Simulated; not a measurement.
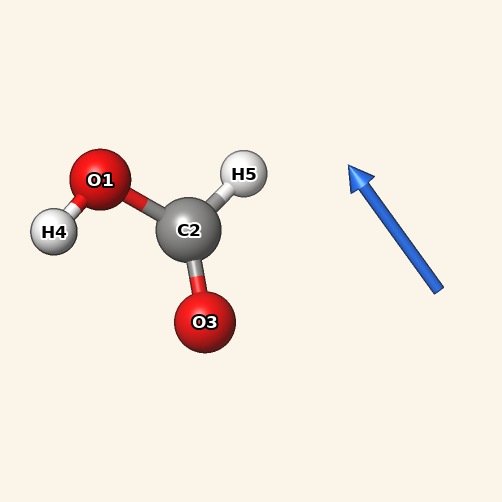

The arrow beside the molecule shows the direction of the dipole moment, from the negative to the positive end (its length means nothing). Computed geometry: PBE0-D4/def2-TZVP optimisation. No frequency run is at hand to confirm it as a minimum. Level of theory: RKS PBE0-D4/def2-TZVP.

### Estimate the dipole moment.

1.55 D; it points from the side of O3 to the side of O1 (the outermost atoms at the two ends).

The PBE0-D4/def2-TZVP relaxation behind this (5 atoms in its input) took 4.2 s on 4 threads of Arm Neoverse V1. The host was shared, so the time is rough. The program was a development build.
